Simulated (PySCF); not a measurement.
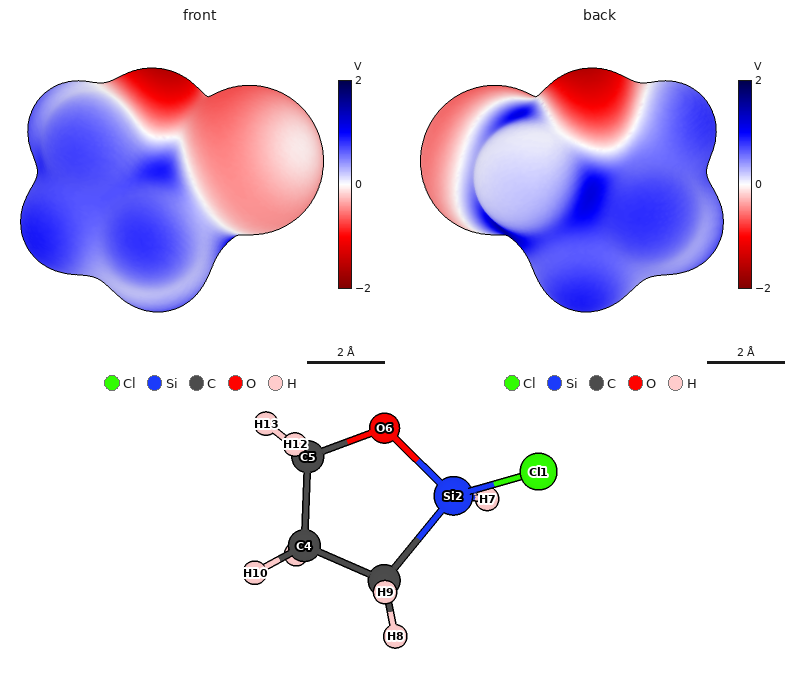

*C3H7ClOSi. The electrostatic potential painted on the density surface at 0.002 e/bohr³, seen from the front and from behind; red is negative and blue positive. The bare structure is drawn below in the same view.*

Geometry: GFN2-xTB.

Computed with PBE0/pcSseg-1, SCF density, gas phase, non-relativistic (PySCF).

```xyz
13

Cl    3.0699    0.5954    0.7350
Si    1.2581   -0.2569    0.8462
C    -0.2240    0.9265    0.6714
C    -1.1382    0.1061   -0.2401
C    -0.2366   -0.6723   -1.2018
O     0.9304   -1.0842   -0.5216
H     1.2093   -1.1669    1.9811
H    -0.7291    1.1922    1.5958
H     0.0665    1.8565    0.1799
H    -1.8475    0.7224   -0.7917
H    -1.6986   -0.6085    0.3647
H     0.0659   -0.0438   -2.0461
H    -0.7304   -1.5660   -1.5904
```

Q: Which sites attract a positive test charge, and which a negative one?

A: A positive charge is drawn to the negative regions and a negative charge to the positive ones. The most negative region (about −1.5 V) lies over O6, the most positive (about +1.4 V) over Si2. O6 is a likely acceptor of a hydrogen bond.

Q: How polar is the molecule by this calculation?

A: Its dipole moment is 2.63 D.

Timing: the PBE0/pcSseg-1 NMR shielding run behind this (13 atoms in its input) needed 38 s (wall time) on one thread of Arm Neoverse N1, with a peak memory of 0.71 GiB. The host was shared, so the time is rough.
